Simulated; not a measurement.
**Run report: HfS4, single-point calculation**

HfS4 (P4/mmm, 5 atoms in the cell), computed with DFT, PBE, plane waves, PAW, no spin polarisation.

The structure was made by a generator, so it may or may not be a known phase.

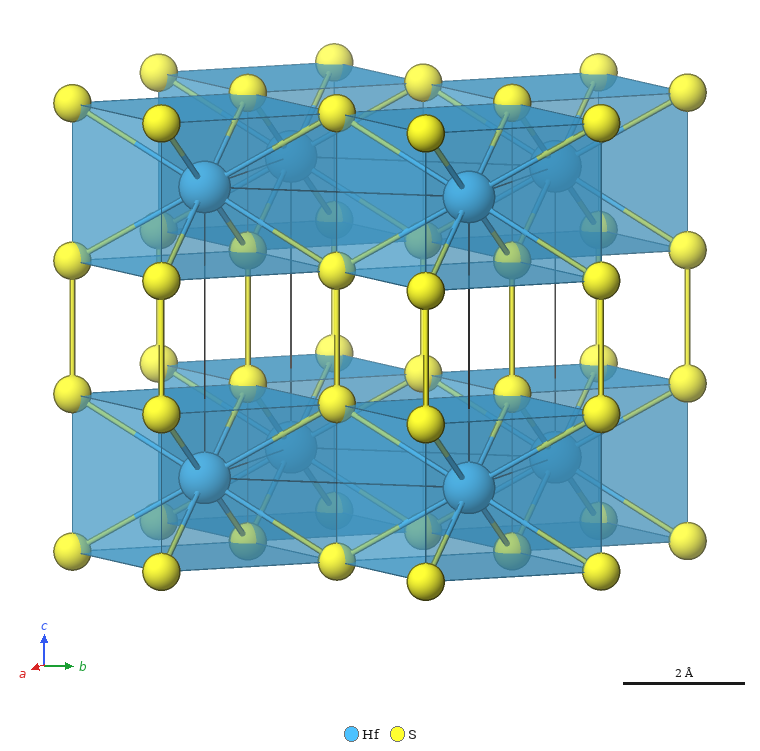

The structure (polyhedral view of the cell of the calculation, seen slightly off an axis; polyhedra are completed across the faces of the cell).

## The input
```yaml
crystal:
  lattice:
    - [4.6099995979, 0.0, 0.0]
    - [0.0, 4.6099995979, 0.0]
    - [0.0, 0.0, 4.8538506276]
  atoms:
    - { symbol: Hf, position: [0.0, 0.0, 0.0] }
    - { symbol: S, position: [0.0, 0.5, 0.2706957431] }
    - { symbol: S, position: [0.5, 0.0, 0.2706957431] }
    - { symbol: S, position: [0.0, 0.5, 0.7293042569] }
    - { symbol: S, position: [0.5, 0.0, 0.7293042569] }
basis:
  ecutwfc: 420
kpoints:
  mp_grid: { grid: [8, 8, 8] }
hamiltonian:
  xc: pbe
scf:
  occupations: { method: gaussian, width: 0.1 }
  convergence: { dr2_threshold: 1.0e-11 }
output:
  forces: true
  eigenvalues: true
  stress: true
```

Run on 1 thread of Arm Neoverse V2, 24 GiB of memory available, shared host.

Launched with:
```bash
dft run input.yaml --threads 1 --pin off --max-ram 2048MiB --backend cpu --events-out ev --progress --plain --runs-dir out
```

## Output
```
Engine: dft, aarch64-unknown-linux-gnu
Pseudopotentials: kind: paw
Pseudopotential: Hf, paw, valence charge 26, recommended cutoff 420 eV (normal), Hf.paw
Pseudopotential: S, paw, valence charge 6, recommended cutoff 420 eV (normal), S.paw
Functional definition: PBE
  parameter kappa = 0.804
  parameter beta = 0.06672455060314922
  exchange = pbe_x(kappa = kappa, mu = beta*pi^2/3)
  correlation = pbe_c(beta = beta)
Crystal: 5 atoms, lattice volume = 103.155 Å³
Basis set: ecut = 420 eV, 2009 PW (Γ), exchange–correlation on 64×64×72 points (8 copies of the dense FFT grid, shifted against one another)
Bands: 30, of which v1, the nominal top of the filled ones, is band 25 counted from 1 (24 counted from 0)
Symmetry: 16 space group operations
Space group: P4/mmm (ITA 123), of the structure as read, at distance tolerance 4.7e-5 Å
k-points: 75 of 512
Non-local potential: Hf, projectors of the file, l = 0: 3, l = 1: 2, l = 2: 2, l = 3: 3
Non-local potential: S, projectors of the file, l = 0: 2, l = 1: 2, l = 2: 2
PAW form: soft (Blöchl's): semilocal exchange-correlation on the pseudo side does not see the compensation charge
PAW one-centre angular grid: Hf, 590 points (default); XC on 64 Gauss nodes
PAW one-centre angular grid: S, 110 points (default); XC on 64 Gauss nodes
Initial density: superposition of atomic densities (neutral atoms: chi_scale 0, normalization atom), corrected by the library's trained network
Initial wavefunctions: pseudopotential atomic-orbital guess
Functional: x = pbe(κ = 0.804, μ = 0.2195149727645171), c = pbe(β = 0.06672455060314922)
SCF iter   1: F=—  HF=-19332.101167 eV  |F-HF|=—  |Δ(HF+E_count)|=         —  Δρ=7.06e-3  dr2=1.06e-1  ethr=1.77e-3  ⟨swp⟩=5.8  Hψ=9120  notcnv=0
preconditioner: auto → LDOS  [metal: Δε(μ)=0.035 eV  Ē_g=10.577 eV  σ=0.100 eV  W_gap=0.20  n_scr=26 (ndim 8)  ℏωp=23.7 eV  f_vac=0.045  D(μ)=1.39/eV (n_scr^D=6)  β→1.0]
SCF iter   2: F=—  HF=-19332.115396 eV  |F-HF|=—  |Δ(HF+E_count)|=   1.42e-2  Δρ=7.29e-3  dr2=1.63e-1  ethr=2.12e-4  ⟨swp⟩=3.3  Hψ=5157  notcnv=0  defer=27
SCF iter   3: F=—  HF=-19332.080851 eV  |F-HF|=—  |Δ(HF+E_count)|=   3.45e-2  Δρ=6.86e-4  dr2=3.61e-4  ethr=2.12e-4  ⟨swp⟩=2.3  Hψ=3685  notcnv=0  defer=27
SCF iter   4: F=—  HF=-19332.081092 eV  |F-HF|=—  |Δ(HF+E_count)|=   2.41e-4  Δρ=2.93e-4  dr2=6.08e-5  ethr=7.22e-7  ⟨swp⟩=2.0  Hψ=4140  notcnv=0  defer=27
SCF iter   5: F=—  HF=-19332.081111 eV  |F-HF|=—  |Δ(HF+E_count)|=   1.94e-5  Δρ=1.11e-4  dr2=1.80e-5  ethr=1.22e-7  ⟨swp⟩=2.0  Hψ=4064  notcnv=0  defer=27
SCF iter   6: F=—  HF=-19332.081422 eV  |F-HF|=—  |Δ(HF+E_count)|=   3.10e-4  Δρ=3.63e-5  dr2=1.50e-6  ethr=3.60e-8  ⟨swp⟩=2.0  Hψ=3710  notcnv=0  defer=27
SCF iter   7: F=—  HF=-19332.081430 eV  |F-HF|=—  |Δ(HF+E_count)|=   8.17e-6  Δρ=1.13e-5  dr2=1.63e-7  ethr=3.01e-9  ⟨swp⟩=2.0  Hψ=3787  notcnv=0  defer=24
SCF iter   8: F=—  HF=-19332.081430 eV  |F-HF|=—  |Δ(HF+E_count)|=   3.53e-7  Δρ=2.47e-6  dr2=7.00e-9  ethr=3.26e-10  ⟨swp⟩=2.0  Hψ=4027  notcnv=0  defer=24
SCF iter   9: F=—  HF=-19332.081430 eV  |F-HF|=—  |Δ(HF+E_count)|=   1.79e-8  Δρ=3.57e-7  dr2=1.75e-10  ethr=1.40e-11  ⟨swp⟩=2.1  Hψ=4034  notcnv=0  defer=24
SCF iter  10: F=-19332.081430 eV  HF=-19332.081430 eV  |F-HF|=0.00e0  |Δ(HF+E_count)|=  1.82e-10  Δρ=2.90e-8  dr2=8.92e-13  ethr=1.00e-12  ⟨swp⟩=6.5  Hψ=12073  notcnv=0
the search or the solves at the SCF's close seem to have found levels that the self-consistency loop had missed (the run counts 1). By its estimate they hold under 1e-12 electrons; where the run keeps them, the occupations were computed again with them
SCF 1 converged in 10 iterations: F = -19332.081430 eV  dr2 = 8.92e-13
  greatest PAW one-centre occupation: 0.998 electrons in one spin orbital (limit 2), on the Hf atom at site 0 (counted from 0), in its partial waves of l = 0
```

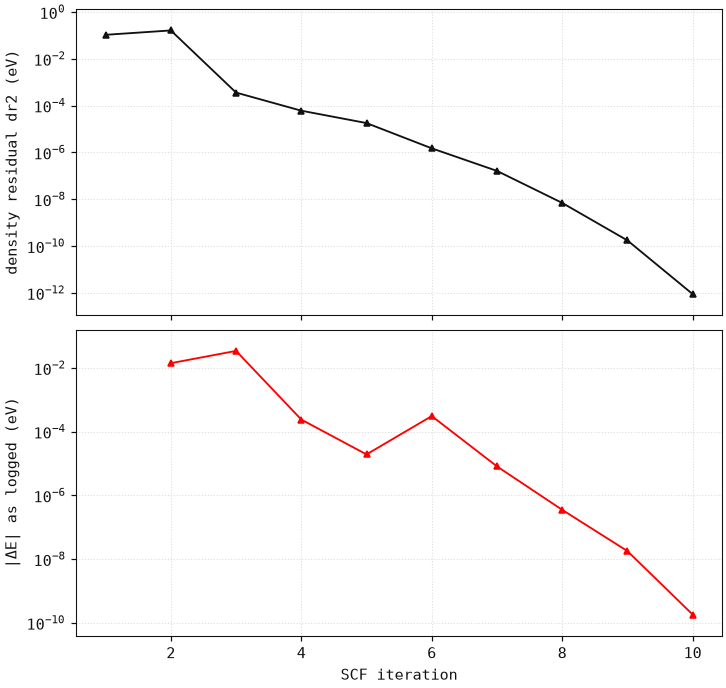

Convergence of the self-consistent field: density residual dr2 and size of the energy change against the SCF iteration. The residual falls almost steadily, with no more than small rises.

```
SCF converged after 10 iterations
Free energy (F): -19332.081430 eV
Harris-Foulkes:  -19332.081430 eV  (|F-HF|=0.00e0)
Internal energy: -19332.074004 eV  (E = F + TS)
E sigma→0 (E₀):  -19332.077717 eV
Entropy (-TS):   -0.007426 eV (-1.485 meV/atom)
Fermi energy:    9.153878 eV
--- Per-component energies (eV) ---
  E_band       = -218.673793
  E_kinetic    = 844.414465
  E_local      = -8078.565487  (includes V_loc(G=0)·N_el)
  E_nonlocal   = -1129.442946
  E_hartree    = 3674.968700
  E_xc         = -686.289273
  E_vxc        = -613.213829  (∫ρ·V_xc dr)
  E_paw        = -9326.475935  (= ΣΔE_a)
  E_vpaw       = 1408.196560  (= ΣTr[D̂ρ^β])
  E_aug_tail   = 0.000005  (compensation charges beyond the density's cutoff)
  E_ewald      = -4630.683532
  E_smearing   = -0.007426  (= −TS)
  E_closure    = -0.000000  (closes the sum)
  Σ components = -19332.081430   (vs F -19332.081430, Δ=0.00e0)
--- Forces (eV/Å), atoms counted from 1 ---
  atom   1  Hf     0.00000000     0.00000000     0.00000000
  atom   2  S      0.00000000     0.00000000    -0.00312786
  atom   3  S      0.00000000     0.00000000    -0.00312786
  atom   4  S      0.00000000     0.00000000     0.00312786
  atom   5  S      0.00000000     0.00000000     0.00312786
  max |Σ_I F_I| component: 6.94e-18 eV/Å
--- Stress (GPa, compression-positive) ---
       -0.001045       0.000000       0.000000
        0.000000      -0.001045       0.000000
        0.000000       0.000000       0.000404
  P = ⅓ Tr σ = -0.0006 GPa (-0.006 kbar)
--- Band table (eV; the first three rows and the last of 75) ---
  k-point 0: bands = ["-54.0327", "-22.6957", "-22.6388", "-22.6388", "-6.4717", "-5.1261", "-4.0271", "-4.0175", "-3.9961", "-3.9961", "-3.9806", "-3.9782", "-3.9782", "-2.0185", "-0.6927", "1.4056", "2.3360", "4.0512", "4.0512", "5.3583", "5.3583", "7.0929", "7.0929", "9.0220", "9.5285", "9.5285", "9.7064", "13.4072", "13.4823", "13.8211"]
  k-point 1: bands = ["-54.0327", "-22.6962", "-22.6388", "-22.6388", "-6.3845", "-5.0484", "-4.0285", "-4.0137", "-3.9960", "-3.9960", "-3.9806", "-3.9782", "-3.9782", "-2.4398", "-1.1385", "1.9782", "2.9364", "4.0200", "4.0200", "5.3927", "5.3927", "7.1588", "7.1588", "9.1031", "9.3706", "9.3706", "9.7268", "12.7275", "12.9536", "13.8271"]
  k-point 2: bands = ["-54.0327", "-22.6973", "-22.6387", "-22.6387", "-6.1288", "-4.8263", "-4.0364", "-3.9966", "-3.9957", "-3.9957", "-3.9806", "-3.9781", "-3.9781", "-3.2595", "-1.9733", "3.2535", "3.9477", "3.9477", "4.2313", "5.4855", "5.4855", "7.3128", "7.3128", "9.0200", "9.0200", "9.1582", "9.7776", "11.4041", "11.5021", "13.6522"]
  k-point 74: bands = ["-54.0325", "-22.6942", "-22.6552", "-22.6552", "-4.8981", "-4.8981", "-4.0318", "-4.0318", "-4.0075", "-3.9953", "-3.9953", "-3.9893", "-3.9824", "-3.3179", "-3.3179", "3.2503", "3.6513", "4.5671", "4.5735", "5.8500", "5.8500", "6.0193", "7.6979", "8.5929", "8.7357", "8.7357", "9.4632", "10.3626", "11.8460", "11.8460"]
```

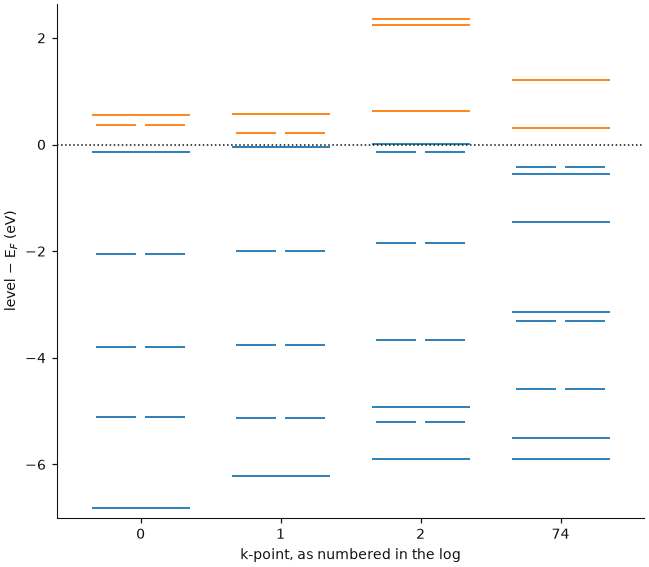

Kohn–Sham levels near the Fermi level (dotted) at the few k-points that the log prints; levels within 0.02 eV of each other stand side by side. The system is metallic on the full mesh.

## Key numbers

```csv
quantity,value
outcome,converged
space group (tolerance 0.01 Å),P4/mmm (123)
electrons treated,50
free energy,−19332.0814 eV
Fermi energy,9.154 eV
gap on the k-point mesh,none (metallic)
pressure,0.00 GPa
largest force (length of the vector),0.003 eV/Å
wall time,15 s
peak memory,0.46 GiB
```

## Notes

Settings chosen away from the usual ones: scf.convergence.dr2_threshold set to 1e-11. Spin–orbit coupling is left out, which matters for Hf.
